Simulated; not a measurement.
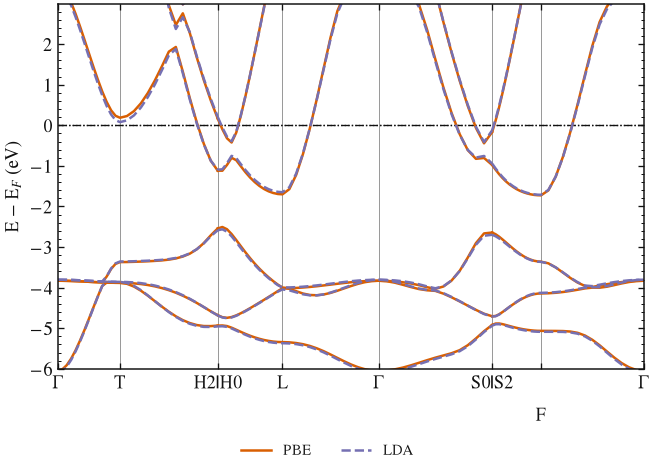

Band structures of SnF, space group R3m, 2 atoms in the cell, by two methods on the same cell. Each is counted from its own Fermi level.

**What changes from one method to the other?**

Both give a metal. The 2 bands that come within 1 eV of the Fermi level differ by 0.07 eV on average and by 0.27 eV at most (between Γ and S0).

Settings. PBE: DFT PBE, scalar-relativistic, plane waves, PAW, no spin polarisation, 18×18×18 k mesh, 420 eV cutoff, Gaussian smearing of 0.1 eV. LDA: DFT LDA, scalar-relativistic, plane waves, PAW, no spin polarisation, 18×18×18 k mesh, 420 eV cutoff.

The structure is an invented one, so it need not be a known or stable phase. The electron count is odd and the run has no spin polarisation, so a magnetic state may lie lower.

Wall-clock times with 2 atoms in the input: PBE single point, 1.9 min; LDA single point, 1.9 min. They ran on one thread of Arm Neoverse V1. Each time covers all that its run computed. The hosts were shared with other jobs. The program was a development build.
